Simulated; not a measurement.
# H₂ on a two-dimensional sheet of GaN of the honeycomb type: a line through a two-coordinate scan, part 2 of 4

Aim: follow the energy of H₂ on a two-dimensional sheet of GaN of the honeycomb type (8 atoms of substrate and one adsorbate in a 2 × 2 cell) along one coordinate, distance H9-H10, with the other held at height of the H2 axis above the plane of Ga1 = 1.73 Å.

DFT PBE+D3(BJ), scalar-relativistic, plane waves, PAW.

### 5 The run at (1.181 Å, 1.73 Å)

input.yaml reads:

```yaml
crystal:
  lattice:
    - [6.4131457442, -1.0e-10, 0.0]
    - [-3.206572872, 5.5539471327, 0.0]
    - [0.0, 0.0, 18.0]
  atoms:
    - { symbol: Ga, position: [0.1666666667, 0.3333333333, 0.2222222222] }
    - { symbol: Ga, position: [0.1666666667, 0.8333333333, 0.2222222222] }
    - { symbol: Ga, position: [0.6666666667, 0.3333333333, 0.2222222222] }
    - { symbol: Ga, position: [0.6666666667, 0.8333333333, 0.2222222222] }
    - { symbol: "N", position: [0.3333333333, 0.1666666667, 0.2222222222] }
    - { symbol: "N", position: [0.3333333333, 0.6666666667, 0.2222222222] }
    - { symbol: "N", position: [0.8333333333, 0.1666666667, 0.2222222222] }
    - { symbol: "N", position: [0.8333333333, 0.6666666667, 0.2222222222] }
    - { symbol: H, position: [0.4468396092, 0.5531603908, 0.3183333333] }
    - { symbol: H, position: [0.5531603908, 0.4468396092, 0.3183333333] }
basis:
  ecutwfc: 420
kpoints:
  mp_grid: { grid: [6, 6, 1] }
hamiltonian:
  xc: pbe
  pseudopotentials: { kind: paw, paw: { folder: soft_1 } }
  dispersion: d3bj
scf:
  occupations: { method: gaussian, width: 0.05 }
output:
  forces: true
  eigenvalues: true
  write_density: true
  write_potential: true
  elf: true
  volumetric_format: npy
efield:
  axis: 3
  dipole_correction: true
  ramp_width: 0.04
```

Command:

```bash
> dft run input.yaml --threads 1 --pin off --max-ram 3072MiB --backend cpu --events-out ev --progress --plain --runs-dir out
```

Log:

```text
Warning: RAYON_NUM_THREADS=1 ignored (pool sized by the plan → 1); use --threads N
Engine: dft, aarch64-unknown-linux-gnu
Pseudopotentials: kind: paw
Pseudopotential: Ga, paw, valence charge 13, recommended cutoff 420 eV (normal), <dir>
Pseudopotential: N, paw, valence charge 5, recommended cutoff 420 eV (normal), <dir>
Pseudopotential: H, paw, valence charge 1, recommended cutoff 420 eV (normal), <dir>
Functional definition: PBE
  parameter kappa = 0.804
  parameter beta = 0.06672455060314922
  exchange = pbe_x(kappa = kappa, mu = beta*pi^2/3)
  correlation = pbe_c(beta = beta)
Crystal: 10 atoms, lattice volume = 641.129 Å³
Basis set: ecut = 420 eV, 12553 PW (Γ), exchange–correlation on 90×90×250 points (8 copies of the dense FFT grid, shifted against one another)
Bands: 47, of which v1, the nominal top of the filled ones, is band 37 counted from 1 (36 counted from 0)
Symmetry: 2 space group operations
Space group: Cm (ITA 8), of the structure as read, at distance tolerance 8.6e-5 Å
k-points: 13 of 36 (time reversal used)
Non-local potential: Ga, projectors of the file, l = 0: 2, l = 1: 2, l = 2: 3, l = 3: 1
Non-local potential: N, projectors of the file, l = 0: 2, l = 1: 2, l = 2: 1
Non-local potential: H, projectors of the file, l = 0: 2, l = 1: 1
PAW form: soft (Blöchl's): semilocal exchange-correlation on the pseudo side does not see the compensation charge
PAW one-centre angular grid: Ga, 590 points (default); XC on 64 Gauss nodes
PAW one-centre angular grid: N, 110 points (default); XC on 64 Gauss nodes
PAW one-centre angular grid: H, 110 points (default); XC on 64 Gauss nodes
Initial wavefunctions: pseudopotential atomic-orbital guess
Functional: x = pbe(κ = 0.804, μ = 0.2195149727645171), c = pbe(β = 0.06672455060314922)
SCF iter   1: F=—  HF=-16710.810152 eV  |F-HF|=—  |Δ(HF+E_count)|=         —  Δρ=7.05e-2  dr2=4.11e1  ethr=3.10e-3  p=-0.000 e·Å  D=-1.70e-6 V/Å  ΔV_dip=0.00 eV  dr2_dipole=2.32e-4  V_vac-E_F(+/−)=7.84/7.84 eV  ⟨swp⟩=7.5  Hψ=2794  notcnv=0  defer=3
efield: sawtooth ramp at fractional position 0.7503 (placed from the atoms, in the widest stretch of the axis that holds none; the zero of the levels goes with the place), width 0.0400; the density the first Hamiltonian is built on has a dipole p = -0.000 e·Å; the dipole correction subtracts the counter field D = -1.70e-6 V/Å, which shifts the + side's vacuum level by +0.00 eV against the − side's; the planar-averaged density in the ramp window peaks in size at 3.6e-6 e/Å³
preconditioner: auto → Resta (q_TF=auto, 1.904 Å⁻¹)  ε∞=1.7  [insulator: Δε(μ)=4.075 eV  Ē_g=15.303 eV  σ=0.050 eV  W_gap=1.00  n_scr=64 (ndim 8)  ℏωp=12.6 eV  f_vac=0.720  D(μ)=0.00/eV (n_scr^D=0)  ε∞_Penn≈1.7  vacuum switching on, ρ_ref=1.7e-2 e/Å³]
SCF iter   2: F=—  HF=-16701.484548 eV  |F-HF|=—  |Δ(HF+E_count)|=    9.33e0  Δρ=4.08e-2  dr2=7.87e0  ethr=3.10e-3  p=0.004 e·Å  D=1.17e-3 V/Å  ΔV_dip=-0.02 eV  dr2_dipole=2.16e-2  V_vac-E_F(+/−)=4.12/4.14 eV  ⟨swp⟩=4.4  Hψ=1665  notcnv=0  defer=33
SCF iter   3: F=—  HF=-16699.660439 eV  |F-HF|=—  |Δ(HF+E_count)|=    1.82e0  Δρ=1.13e-2  dr2=6.02e-1  ethr=3.10e-3  p=-0.077 e·Å  D=-2.16e-2 V/Å  ΔV_dip=0.39 eV  dr2_dipole=1.10e-3  V_vac-E_F(+/−)=5.14/4.75 eV  ⟨swp⟩=3.0  Hψ=1343  notcnv=0  defer=45
SCF iter   4: F=—  HF=-16699.632523 eV  |F-HF|=—  |Δ(HF+E_count)|=   2.79e-2  Δρ=5.18e-3  dr2=2.62e-1  ethr=8.14e-4  p=0.025 e·Å  D=7.04e-3 V/Å  ΔV_dip=-0.13 eV  dr2_dipole=1.61e-2  V_vac-E_F(+/−)=4.17/4.30 eV  ⟨swp⟩=4.2  Hψ=1259  notcnv=0  defer=36
SCF iter   5: F=—  HF=-16699.574553 eV  |F-HF|=—  |Δ(HF+E_count)|=   5.80e-2  Δρ=1.71e-3  dr2=2.28e-2  ethr=3.55e-4  p=-0.053 e·Å  D=-1.49e-2 V/Å  ΔV_dip=0.27 eV  dr2_dipole=1.37e-4  V_vac-E_F(+/−)=4.30/4.04 eV  ⟨swp⟩=4.6  Hψ=1265  notcnv=0  defer=36
SCF iter   6: F=—  HF=-16699.569791 eV  |F-HF|=—  |Δ(HF+E_count)|=   4.76e-3  Δρ=5.89e-4  dr2=1.48e-3  ethr=3.08e-5  p=-0.060 e·Å  D=-1.69e-2 V/Å  ΔV_dip=0.30 eV  dr2_dipole=6.75e-6  V_vac-E_F(+/−)=4.36/4.06 eV  ⟨swp⟩=2.5  Hψ=811  notcnv=0  defer=32
SCF iter   7: F=—  HF=-16699.569804 eV  |F-HF|=—  |Δ(HF+E_count)|=   1.31e-5  Δρ=1.88e-4  dr2=2.27e-4  ethr=2.00e-6  p=-0.062 e·Å  D=-1.74e-2 V/Å  ΔV_dip=0.31 eV  dr2_dipole=1.99e-7  V_vac-E_F(+/−)=4.40/4.08 eV  ⟨swp⟩=2.5  Hψ=805  notcnv=0  defer=32
SCF iter   8: F=—  HF=-16699.569893 eV  |F-HF|=—  |Δ(HF+E_count)|=   8.86e-5  Δρ=9.09e-5  dr2=7.48e-5  ethr=3.06e-7  p=-0.062 e·Å  D=-1.75e-2 V/Å  ΔV_dip=0.32 eV  dr2_dipole=6.69e-8  V_vac-E_F(+/−)=4.39/4.08 eV  ⟨swp⟩=2.5  Hψ=1088  notcnv=0  defer=32
SCF iter   9: F=—  HF=-16699.569783 eV  |F-HF|=—  |Δ(HF+E_count)|=   1.10e-4  Δρ=3.19e-5  dr2=8.47e-6  ethr=1.01e-7  p=-0.063 e·Å  D=-1.77e-2 V/Å  ΔV_dip=0.32 eV  dr2_dipole=4.62e-8  V_vac-E_F(+/−)=4.39/4.07 eV  ⟨swp⟩=2.0  Hψ=731  notcnv=0  defer=32
SCF iter  10: F=—  HF=-16699.569785 eV  |F-HF|=—  |Δ(HF+E_count)|=   1.99e-6  Δρ=7.60e-6  dr2=3.33e-7  ethr=1.14e-8  p=-0.062 e·Å  D=-1.76e-2 V/Å  ΔV_dip=0.32 eV  dr2_dipole=2.81e-9  V_vac-E_F(+/−)=4.39/4.07 eV  ⟨swp⟩=2.8  Hψ=1012  notcnv=0  defer=32
SCF iter  11: F=—  HF=-16699.569785 eV  |F-HF|=—  |Δ(HF+E_count)|=   2.47e-7  Δρ=5.14e-6  dr2=1.60e-7  ethr=1.35e-10  p=-0.062 e·Å  D=-1.76e-2 V/Å  ΔV_dip=0.32 eV  dr2_dipole=4.98e-9  V_vac-E_F(+/−)=4.39/4.07 eV  ⟨swp⟩=21.5  Hψ=5780  notcnv=0
SCF iter  12: F=-16699.569785 eV  HF=-16699.569785 eV  |F-HF|=1.98e-9  |Δ(HF+E_count)|=   5.34e-8  Δρ=8.67e-7  dr2=4.72e-9  ethr=1.35e-10  p=-0.062 e·Å  D=-1.76e-2 V/Å  ΔV_dip=0.32 eV  dr2_dipole=2.40e-13  V_vac-E_F(+/−)=4.39/4.07 eV  ⟨swp⟩=10.0  Hψ=4495  notcnv=0
SCF 1 converged in 12 iterations: F = -16699.569785 eV  dr2 = 4.72e-9
WARN: The output density's exchange-correlation potential varies sharply where the density is thin. Do not read a vacuum level from v_tot or v_xc, or from such a field of the output density. On a cell that repeats whose density bears no net charge and no dipole along the vacuum's axis use v_es (v_loc + v_h of the components); under efield.dipole_correction with no amplitude use v_es + v_field, which holds any external_charges[].barrier, or the levels of the report's work_function block, which leave it out; under a non-zero efield.amplitude the vacuum is tilted and has no level; on a cell that repeats and bears such a dipole with no correction it is tilted too, and efield.dipole_correction with no amplitude gives each side of its ramp a level where efield: is served; in a cell that repeats whose density bears a net charge (total_charge, or a fill off its count) it is curved and has none; of a slab under crystal.periodic whose density bears no net charge use v_es, which has a level on each side, short of where the two are joined; of another it falls or rises all the way out and has none; of a slab beside external_charges read slab_vacuum_level instead, which it has where they leave it neutral. The grid or the basis barely resolves most such structure, and the values can differ between equally converged runs; as a rule a tighter scf.convergence.dr2_threshold does not remove it. Where the density itself ripples (under the LDA too) a higher basis.ecutwfc lessens it. The files hold the spikes' plane waves up to the density's cutoff. Files: v_tot_of_output_density and the like, and their columns of v_z.tsv (output.write_potential); v_xc_of_output_density and the like, and their columns of v_comp_z.tsv (output.write_potential_components). Measured: with its Gaussian average of σ = 0.25 Å subtracted twice, the exchange-correlation potential is over 0.1 eV at 21 of the grid points where the equally averaged density (valence and model cores) is under 1e-3 e/Å³, and 0.283 eV at the most among them, at an averaged density of 1.2e-7 e/Å³. The input density's (outcome.potential() and, of a run that writes arrays, v_tot and v_xc) is over 0.1 eV, so measured, at 22 points of its own thin density, 0.159 eV at the most. See output.write_potential in the manual, Limitations
SCF converged after 12 iterations
Free energy (F): -16699.569785 eV
Harris-Foulkes:  -16699.569785 eV  (|F-HF|=1.98e-9)
Internal energy: -16699.569785 eV  (E = F + TS)
E sigma→0 (E₀):  -16699.569785 eV
Fermi energy:    -2.053372 eV
Dipole field:    D = -0.017610 V/Å  (p = -0.062393 e·Å, saw-weighted, corrected)
Work function:   Φ+ = 4.3888 eV   Φ− = 4.0720 eV
Levels:          The Fermi level and band energies are counted from a zero that moves with the ramp; work functions are not
--- Per-component energies (eV) ---
  E_band       = -949.330857
  E_kinetic    = 977.799939
  E_local      = -39765.888746  (includes V_loc(G=0)·N_el)
  E_nonlocal   = -222.389954
  E_hartree    = 20165.445889
  E_xc         = -501.694359
  E_vxc        = -538.770235  (∫ρ·V_xc dr)
  E_paw        = -8490.441197  (= ΣΔE_a)
  E_vpaw       = -1729.916252  (= ΣTr[D̂ρ^β])
  E_aug_tail   = 0.001027  (compensation charges beyond the density's cutoff)
  E_efield     = 0.000549  (sawtooth field / dipole correction)
  E_vefield    = -1.065168  (∫n·V_field dr)
  E_ewald      = 11138.473668
  E_disp       = -0.876601  (pairwise vdW)
  E_smearing   = -0.000000  (= −TS)
  E_closure    = 0.000000  (closes the sum)
  Σ components = -16699.569785   (vs F -16699.569785, Δ=0.00e0)
--- Forces (eV/Å), atoms counted from 1 ---
  atom   1  Ga     0.04049384    -0.27328550    -0.05618975
  atom   2  Ga    -0.27034621     0.15608445    -0.15862460
  atom   3  Ga     0.03989818    -0.02303523    -0.08999637
  atom   4  Ga     0.25691911     0.10157406    -0.05618975
  atom   5  N     -0.01510066    -0.40255047    -0.35921287
  atom   6  N     -0.04525779     0.02612960    -0.02360880
  atom   7  N      0.00617942    -0.00356769     0.01544661
  atom   8  N      0.34106860     0.21435279    -0.35921287
  atom   9  H      3.17681725    -1.83413630     0.42599572
  atom  10  H     -3.53066688     2.03843147     0.66154131
  max |Σ_I F_I| component: 5.14e-5 eV/Å
--- Band table (eV; the first three rows and the last of 13) ---
  k-point 0: bands = ["-18.6443", "-18.0546", "-17.9754", "-17.9509", "-16.7262", "-16.7232", "-16.6605", "-16.6305", "-16.6241", "-16.6019", "-16.5967", "-16.5808", "-16.5176", "-16.4892", "-16.4675", "-16.4607", "-16.4366", "-16.4269", "-16.4068", "-16.3941", "-15.8083", "-14.6833", "-14.6138", "-14.5722", "-9.7489", "-9.4607", "-9.4323", "-7.2659", "-5.5001", "-5.4331", "-5.3759", "-4.8166", "-4.0688", "-3.6507", "-3.6197", "-3.6184", "-3.5790", "-0.7359", "0.0512", "1.2786", "1.3939", "1.7365", "1.7560", "1.8135", "1.8655", "2.4121", "2.7465"]
  k-point 1: bands = ["-18.5916", "-18.0644", "-17.9742", "-17.9558", "-16.7294", "-16.7049", "-16.6737", "-16.6424", "-16.6180", "-16.6135", "-16.5970", "-16.5771", "-16.5232", "-16.4889", "-16.4689", "-16.4634", "-16.4428", "-16.4416", "-16.4132", "-16.4064", "-15.7716", "-14.7996", "-14.6271", "-14.5981", "-9.5521", "-9.2913", "-9.1421", "-7.2362", "-5.7607", "-5.7205", "-5.3318", "-4.8789", "-4.2078", "-4.0529", "-3.7677", "-3.7491", "-3.5268", "-0.3533", "0.1448", "1.4046", "1.5183", "1.7584", "1.9263", "2.0066", "2.1297", "2.5643", "2.8786"]
  k-point 2: bands = ["-18.4534", "-18.1266", "-17.9778", "-17.9477", "-16.7343", "-16.7039", "-16.6746", "-16.6507", "-16.6432", "-16.6016", "-16.5887", "-16.5686", "-16.5386", "-16.4950", "-16.4883", "-16.4727", "-16.4682", "-16.4541", "-16.4246", "-16.4212", "-15.6565", "-15.1282", "-14.6282", "-14.5952", "-9.1478", "-8.9224", "-8.2979", "-7.2231", "-6.3943", "-6.2278", "-5.4934", "-5.0540", "-4.8958", "-4.1772", "-4.0798", "-3.9240", "-3.4235", "0.0778", "0.5200", "1.4986", "1.6833", "1.8348", "2.3736", "2.4131", "2.5447", "3.0702", "3.2503"]
  k-point 12: bands = ["-18.3280", "-18.2107", "-18.0037", "-17.9219", "-16.7202", "-16.7170", "-16.7042", "-16.6646", "-16.6121", "-16.6074", "-16.5647", "-16.5575", "-16.5354", "-16.5169", "-16.5121", "-16.5014", "-16.4796", "-16.4503", "-16.4376", "-16.4097", "-15.4661", "-15.4194", "-14.6519", "-14.5639", "-8.8697", "-8.7128", "-7.7408", "-6.8267", "-6.7651", "-6.6782", "-6.2911", "-5.2122", "-4.6616", "-4.5321", "-4.2151", "-3.7165", "-3.4228", "-0.1471", "1.1729", "1.3448", "1.6603", "1.9895", "2.5789", "3.0077", "3.0358", "3.1038", "3.2937"]
```

Wall time 76 s (1 thread of Arm Neoverse V1, shared host); peak memory 0.74 GiB.

From the log: gap on the mesh 2.64 eV; ionisation potential 5.71 eV (top face), 5.39 eV (bottom face); electron affinity 3.07 eV (top face), 2.75 eV (bottom face); dipole along +c -0.062 e·Å per cell.

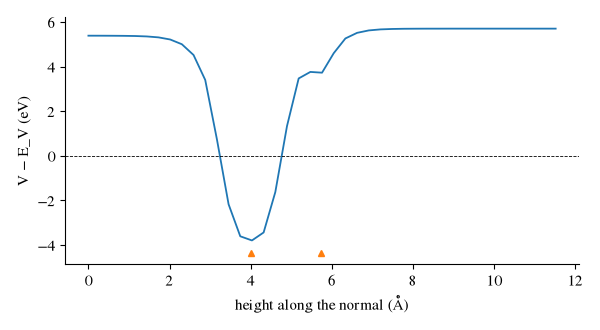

Plane-averaged electrostatic potential energy of an electron across the slab, counted from the valence-band top; triangles mark the atomic planes. The flat parts are the vacuum levels.

The maps below are laid out on this run's own conventional cell (a, b, c = 11.108, 6.413, 18.000 Å).

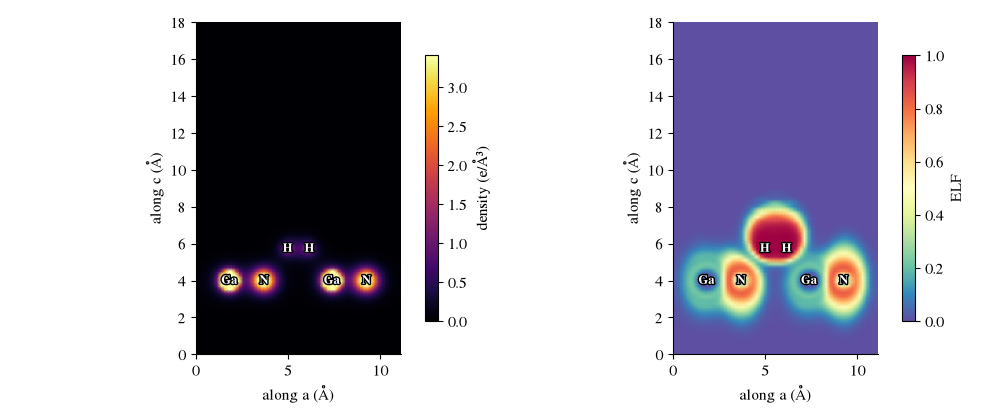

Density (left) and ELF (right) in a lattice plane of the grid's cell (edges 11.11 and 18.00 Å, at 0.000 of the third edge), which holds Ga and N and H. Only atoms in the plane are labelled; the density scale stops at 3.41 e/Å³. Both are smooth fields of the valence electrons: close to the nuclei they are not physical.

Maxima of ELF outside the ion cores: 1.00 at H; 0.84 beside N, off the lines to its neighbours, 0.7 Å from N; 0.84 on the N–Ga line, 0.7 Å from N.

### 6 Point (1.495 Å, 1.73 Å)

Edit input.yaml of step 5 so:

```diff
@@ -14,4 +14,4 @@
     - { symbol: "N", position: [0.8333333333, 0.6666666667, 0.2222222222] }
-    - { symbol: H, position: [0.4468396092, 0.5531603908, 0.3183333333] }
-    - { symbol: H, position: [0.5531603908, 0.4468396092, 0.3183333333] }
+    - { symbol: H, position: [0.4327055172, 0.5672944828, 0.3183333333] }
+    - { symbol: H, position: [0.5672944828, 0.4327055172, 0.3183333333] }
 basis:
@@ -29,6 +29,2 @@
   eigenvalues: true
-  write_density: true
-  write_potential: true
-  elf: true
-  volumetric_format: npy
 efield:
```

Command:

```bash
> dft run input.yaml --threads 1 --pin off --max-ram 3072MiB --backend cpu --events-out ev --progress --plain --runs-dir out
```

Log:

```text
[... 40 lines left out ...]
SCF 1 converged in 12 iterations: F = -16698.494033 eV  dr2 = 6.02e-9
SCF converged after 12 iterations
Free energy (F): -16698.494033 eV
Harris-Foulkes:  -16698.494033 eV  (|F-HF|=3.07e-9)
Internal energy: -16698.494033 eV  (E = F + TS)
E sigma→0 (E₀):  -16698.494033 eV
Fermi energy:    -2.072256 eV
Dipole field:    D = -0.035783 V/Å  (p = -0.126783 e·Å, saw-weighted, corrected)
Work function:   Φ+ = 4.5892 eV   Φ− = 3.9452 eV
Levels:          The Fermi level and band energies are counted from a zero that moves with the ramp; work functions are not
--- Per-component energies (eV) ---
  E_band       = -958.608005
  E_kinetic    = 976.470044
  E_local      = -39753.904509  (includes V_loc(G=0)·N_el)
  E_nonlocal   = -222.033632
  E_hartree    = 20155.537834
  E_xc         = -500.869294
  E_vxc        = -537.718124  (∫ρ·V_xc dr)
  E_paw        = -8490.644123  (= ΣΔE_a)
  E_vpaw       = -1730.342493  (= ΣTr[D̂ρ^β])
  E_aug_tail   = 0.001195  (compensation charges beyond the density's cutoff)
  E_efield     = 0.002268  (sawtooth field / dipole correction)
  E_vefield    = -2.162132  (∫n·V_field dr)
  E_ewald      = 11137.819902
  E_disp       = -0.873718  (pairwise vdW)
  E_smearing   = -0.000000  (= −TS)
  E_closure    = 0.000000  (closes the sum)
  Σ components = -16698.494033   (vs F -16698.494033, Δ=0.00e0)
--- Forces (eV/Å), atoms counted from 1 ---
  atom   1  Ga     0.10590252    -0.44326313     0.06763230
  atom   2  Ga    -0.48269002     0.27868121    -0.14819463
  atom   3  Ga    -0.03992677     0.02305173     0.21312568
  atom   4  Ga     0.43682840     0.12991729     0.06763230
  atom   5  N     -0.07971366    -0.51230742    -0.49724149
  atom   6  N      0.04990004    -0.02880980     0.07221686
  atom   7  N      0.02685583    -0.01550522    -0.03105558
  atom   8  N      0.40381441     0.32518776    -0.49724149
  atom   9  H      2.28396820    -1.31864966     0.17238748
  atom  10  H     -2.70493755     1.56169642     0.58066956
  max |Σ_I F_I| component: 6.90e-5 eV/Å
--- Band table (eV; the first three rows and the last of 13) ---
  k-point 0: bands = ["-18.8242", "-18.2517", "-18.1054", "-18.0831", "-16.8789", "-16.8738", "-16.8200", "-16.7914", "-16.7881", "-16.7521", "-16.7345", "-16.7034", "-16.6781", "-16.6458", "-16.6416", "-16.5908", "-16.5397", "-16.5367", "-16.5281", "-16.5264", "-15.9520", "-14.8890", "-14.7367", "-14.7035", "-9.8210", "-9.6358", "-9.5697", "-7.0484", "-5.7060", "-5.6153", "-5.5047", "-4.4901", "-4.4106", "-3.7793", "-3.7780", "-3.7590", "-3.6420", "-0.7925", "-0.7492", "1.1520", "1.3152", "1.5851", "1.6507", "1.7157", "1.7278", "2.4320", "2.7188"]
  k-point 1: bands = ["-18.7742", "-18.2576", "-18.1065", "-18.0873", "-16.8828", "-16.8574", "-16.8321", "-16.8020", "-16.7823", "-16.7484", "-16.7319", "-16.7195", "-16.6837", "-16.6476", "-16.6425", "-16.6039", "-16.5459", "-16.5416", "-16.5372", "-16.5313", "-15.9165", "-14.9780", "-14.7803", "-14.7242", "-9.6337", "-9.4416", "-9.2911", "-6.9957", "-5.9541", "-5.8753", "-5.4990", "-4.7657", "-4.4812", "-4.1797", "-3.9203", "-3.8478", "-3.4925", "-0.7451", "-0.3598", "1.2821", "1.4316", "1.6189", "1.8115", "1.8673", "2.0370", "2.5685", "2.8465"]
  k-point 2: bands = ["-18.6480", "-18.2961", "-18.1241", "-18.0776", "-16.8915", "-16.8615", "-16.8353", "-16.7969", "-16.7677", "-16.7539", "-16.7393", "-16.7260", "-16.6989", "-16.6544", "-16.6458", "-16.6415", "-16.5703", "-16.5477", "-16.5458", "-16.5368", "-15.8052", "-15.2821", "-14.8002", "-14.7214", "-9.2474", "-9.0670", "-8.3995", "-6.9929", "-6.5881", "-6.3511", "-5.6608", "-5.2402", "-4.9814", "-4.3565", "-4.2217", "-3.9896", "-3.2837", "-0.6854", "0.3320", "1.3808", "1.5467", "1.7301", "2.1677", "2.3105", "2.5408", "3.0217", "3.2019"]
  k-point 12: bands = ["-18.5553", "-18.3376", "-18.1583", "-18.0537", "-16.8786", "-16.8761", "-16.8585", "-16.7753", "-16.7725", "-16.7712", "-16.7248", "-16.7149", "-16.6780", "-16.6703", "-16.6702", "-16.6626", "-16.5968", "-16.5555", "-16.5394", "-16.5310", "-15.6358", "-15.5501", "-14.8177", "-14.6971", "-8.9376", "-8.8982", "-7.6467", "-6.9666", "-6.8680", "-6.8135", "-6.2626", "-5.4834", "-4.8614", "-4.6520", "-4.2631", "-3.8276", "-3.2331", "-0.9514", "1.0319", "1.1456", "1.5327", "1.8515", "2.4725", "2.8805", "2.9179", "3.0216", "3.2354"]
```

It took 69 s on 1 thread of Arm Neoverse V1, shared host; peak memory 0.75 GiB.

From the log: gap on the mesh 2.24 eV; ionisation potential 5.71 eV (top face), 5.07 eV (bottom face); electron affinity 3.47 eV (top face), 2.82 eV (bottom face); dipole along +c -0.127 e·Å per cell.

(Continued in part 3 of 4.)
